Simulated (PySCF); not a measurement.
## Geometry relaxation, with input and output: Si4H8S4

- system: Si4H8S4, SMILES [SiH2]1S[SiH2]S[SiH2]S[SiH2]S1
- method: PBE0-D3(BJ)/def2-SVP geometry optimisation, gas phase (PySCF 2.14.0)

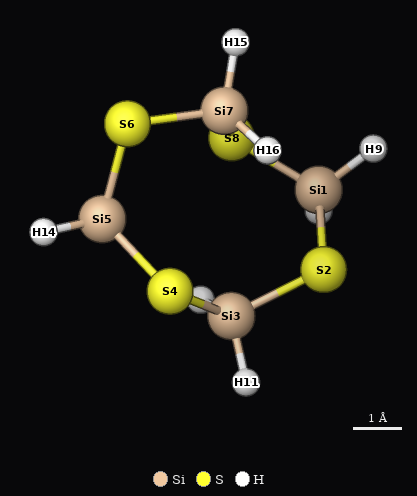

Figure 1. The input geometry (ball-and-stick view, seen at a tilt; atoms are numbered from 1 in the order of the input).

Key numbers

| quantity | value |
| --- | --- |
| outcome | converged |
| total energy | −2753.901113 hartree |
| dipole moment | 1.36 D |
| point group | C1 |
| hardware | 1 CPU thread, shared host |
| wall time | 2.8 min |
| peak memory | 1.1 GiB |

The input
```
{"job": {"xc": "PBE0", "basis": "def2-SVP", "d3": "d3bj", "grid": 2, "kind": "geom", "shake": 0.01}, "charge": 0, "multiplicity": 1}
Si    -1.216182     2.117483    -0.610873
S      0.694675     1.882139    -1.506305
Si     0.830336    -0.192878    -2.084467
S      1.990082    -1.364646    -0.664304
Si     0.567591    -2.452875     0.584525
S      0.361729    -1.560182     2.545095
Si    -0.124038     0.481449     2.166729
S     -1.723600     0.544003     0.715773
H     -1.126840     3.398413     0.126949
H     -2.275941     2.047515    -1.613376
H      1.674895    -0.163697    -3.246770
H     -0.477442    -0.740721    -2.224659
H     -0.749303    -2.479534    -0.076641
H      1.192903    -3.713076     0.862437
H     -0.644230     0.987936     3.420085
H      1.013914     1.197356     1.627946
```

The first line tells a small driver script what to run in PySCF; the rest is the geometry in Å.

Launched with:
```bash
OMP_NUM_THREADS=1 python <driver script> task.json out
```

The program's output
```
step   0  E = -2753.89177221  max force = 0.035019
step   1  E = -2753.90021413  max force = 0.006670
step   2  E = -2753.90100985  max force = 0.002237
step   3  E = -2753.90110775  max force = 0.000462
step   4  E = -2753.90111333  max force = 0.000171
optimisation converged
```

Trajectory as extended XYZ (Å, eV, eV/Å), 5 frames, from step=0 to step=4
```
16
Properties=species:S:1:pos:R:3:forces:R:3 step=0 energy=-74937.21207
Si   -1.2162    2.1175   -0.6109    0.4023  -0.1367   0.3242
S     0.6947    1.8821   -1.5063    0.4664   0.0979  -0.2156
Si    0.8303   -0.1929   -2.0845    0.7666   0.4593   1.6047
S     1.9901   -1.3646   -0.6643   -0.4166  -0.0908   0.0062
Si    0.5676   -2.4529    0.5845    0.0726   1.8008  -0.1668
S     0.3617   -1.5602    2.5451    0.0444  -0.3105   0.1024
Si   -0.1240    0.4814    2.1667   -0.4340  -0.6986  -0.7005
S    -1.7236    0.5440    0.7158   -0.2432  -0.5137   0.1991
H    -1.1268    3.3984    0.1270   -0.0654   0.2302  -0.0987
H    -2.2759    2.0475   -1.6134   -0.4498   0.1430  -0.3224
H     1.6749   -0.1637   -3.2468    0.4373  -0.0438  -0.8957
H    -0.4774   -0.7407   -2.2247   -1.1918  -0.5691  -0.2984
H    -0.7493   -2.4795   -0.0766   -0.1857  -0.1943  -0.1857
H     1.1929   -3.7131    0.8624    0.3018  -1.0119   0.1472
H    -0.6442    0.9879    3.4201   -0.1015   0.3223   0.7030
H     1.0139    1.1974    1.6280    0.5964   0.5161  -0.2030
16
Properties=species:S:1:pos:R:3:forces:R:3 step=1 energy=-74937.44179
Si   -1.2044    2.0848   -0.5640   -0.1183   0.2190  -0.0660
S     0.7628    2.0039   -1.4088   -0.0382  -0.0777   0.0207
Si    0.9146   -0.0908   -1.8777    0.1126   0.0976  -0.2395
S     2.0806   -1.1747   -0.4425    0.0115   0.0290   0.0187
Si    0.6234   -2.2881    0.6627   -0.1361  -0.3430   0.0300
S     0.3326   -1.5491    2.6568   -0.0323   0.1287  -0.0735
Si   -0.1825    0.4693    2.1544    0.1191   0.0340   0.2762
S    -1.7340    0.4017    0.6605    0.0618   0.0552   0.0132
H    -1.2182    3.3862    0.1646   -0.0240  -0.0750   0.0780
H    -2.2790    2.0905   -1.5978    0.0687  -0.0467  -0.0186
H     1.6984   -0.1341   -3.1369    0.0914   0.0087  -0.0161
H    -0.4181   -0.6984   -2.0974   -0.1493  -0.0639   0.0859
H    -0.6532   -2.4064   -0.0964    0.0468   0.1126  -0.0084
H     1.1770   -3.6463    0.8855    0.1075  -0.0548   0.0090
H    -0.6526    1.0631    3.4341   -0.1041   0.0187  -0.0211
H     0.9687    1.2618    1.6397   -0.0170  -0.0424  -0.0886
16
Properties=species:S:1:pos:R:3:forces:R:3 step=2 energy=-74937.46344
Si   -1.2053    2.1047   -0.5637   -0.0525   0.0574  -0.0164
S     0.7601    1.9983   -1.4133    0.0003  -0.0365  -0.0068
Si    0.9136   -0.0956   -1.8968   -0.0005   0.0153  -0.0869
S     2.0710   -1.1839   -0.4494   -0.0024   0.0132   0.0023
Si    0.6270   -2.3162    0.6653   -0.0377  -0.1150   0.0092
S     0.3230   -1.5441    2.6512   -0.0149   0.0523  -0.0351
Si   -0.1847    0.4821    2.1704    0.0676   0.0043   0.0857
S    -1.7291    0.4246    0.6672    0.0039  -0.0004  -0.0079
H    -1.2224    3.3930    0.1845    0.0064  -0.0231   0.0243
H    -2.2705    2.1023   -1.6041    0.0244  -0.0149  -0.0173
H     1.7118   -0.1388   -3.1507    0.0239   0.0165   0.0289
H    -0.4287   -0.7066   -2.0974   -0.0158  -0.0038   0.0438
H    -0.6423   -2.4257   -0.1024   -0.0057   0.0465  -0.0041
H     1.2071   -3.6674    0.8940    0.0298   0.0330   0.0206
H    -0.6800    1.0805    3.4399   -0.0288  -0.0234  -0.0148
H     0.9655    1.2664    1.6422    0.0020  -0.0213  -0.0255
16
Properties=species:S:1:pos:R:3:forces:R:3 step=3 energy=-74937.46610
Si   -1.2067    2.1080   -0.5677   -0.0182  -0.0023   0.0062
S     0.7593    1.9974   -1.4160    0.0132   0.0004  -0.0120
Si    0.9119   -0.0953   -1.9013   -0.0194  -0.0088  -0.0072
S     2.0634   -1.1836   -0.4475   -0.0011  -0.0015   0.0024
Si    0.6218   -2.3223    0.6678   -0.0070  -0.0136  -0.0161
S     0.3186   -1.5417    2.6505   -0.0056   0.0028   0.0051
Si   -0.1795    0.4845    2.1721    0.0237   0.0063   0.0048
S    -1.7220    0.4258    0.6641   -0.0090  -0.0038  -0.0069
H    -1.2259    3.3893    0.1910    0.0048   0.0006   0.0013
H    -2.2643    2.1004   -1.6151    0.0038  -0.0004  -0.0049
H     1.7199   -0.1362   -3.1483    0.0045   0.0060   0.0106
H    -0.4332   -0.7064   -2.0910    0.0115   0.0056   0.0080
H    -0.6475   -2.4217   -0.1012   -0.0003   0.0060   0.0036
H     1.2137   -3.6663    0.9039    0.0045   0.0143   0.0070
H    -0.6871    1.0806    3.4369   -0.0046  -0.0060  -0.0014
H     0.9737    1.2608    1.6387   -0.0010  -0.0055  -0.0006
16
Properties=species:S:1:pos:R:3:forces:R:3 step=4 energy=-74937.46626
Si   -1.2071    2.1084   -0.5699   -0.0060  -0.0047   0.0073
S     0.7594    1.9977   -1.4180    0.0069   0.0028  -0.0072
Si    0.9115   -0.0954   -1.9001   -0.0060  -0.0026   0.0031
S     2.0613   -1.1828   -0.4442   -0.0011  -0.0028   0.0023
Si    0.6193   -2.3230    0.6691    0.0024   0.0026  -0.0088
S     0.3147   -1.5416    2.6513   -0.0051  -0.0018   0.0068
Si   -0.1781    0.4847    2.1705    0.0077   0.0027  -0.0006
S    -1.7213    0.4260    0.6621   -0.0037  -0.0014  -0.0047
H    -1.2257    3.3893    0.1897    0.0010   0.0013  -0.0015
H    -2.2630    2.1004   -1.6191    0.0004   0.0012  -0.0013
H     1.7231   -0.1360   -3.1444    0.0019   0.0008   0.0015
H    -0.4332   -0.7065   -2.0888    0.0040   0.0013   0.0001
H    -0.6494   -2.4221   -0.1004   -0.0013  -0.0011   0.0015
H     1.2149   -3.6643    0.9086    0.0007   0.0018   0.0013
H    -0.6874    1.0814    3.4341   -0.0007   0.0006  -0.0002
H     0.9770    1.2573    1.6364   -0.0010  -0.0008   0.0003
```

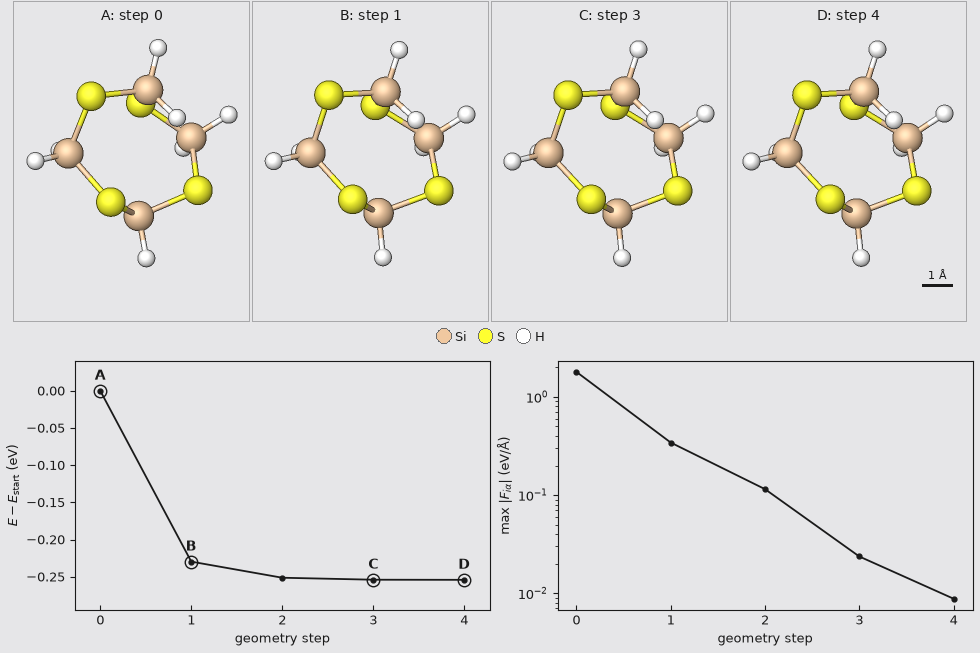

Figure 2. Frames of the relaxation (ball-and-stick view, seen at a tilt) above the curves, on which the letters mark them (steps are counted from 0).

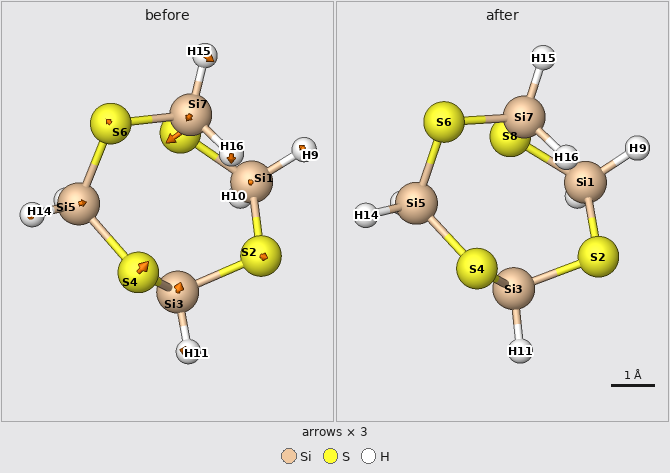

Figure 3. Before (left) and after (right) the relaxation, at one scale (ball-and-stick view, seen at a tilt). The orange arrows give the displacements, magnified 3 times. After 4 geometry steps the energy has fallen by 0.254 eV. Largest force component: 1.8 eV/Å at the start, 0.0088 eV/Å at the end. S8 moves most after the best rigid fit: 0.15 Å. By element the largest moves are S 0.15 Å, Si 0.10 Å, H 0.10 Å. Among the contacts that change: Si3–H12 1.425 → 1.489 Å, Si5–H14 1.434 → 1.487 Å, Si3–H11 1.437 → 1.486 Å, Si7–H15 1.448 → 1.487 Å. Among the angles that change: H13–Si5–H14 117.4° → 111.4°, H11–Si3–H12 117.9° → 112.1°, Si5–S6–Si7 104.8° → 99.8°. (Atoms are counted from 1 in the order of the input.)

Hardware: one thread of Arm Neoverse V1. The machine was shared with other jobs.
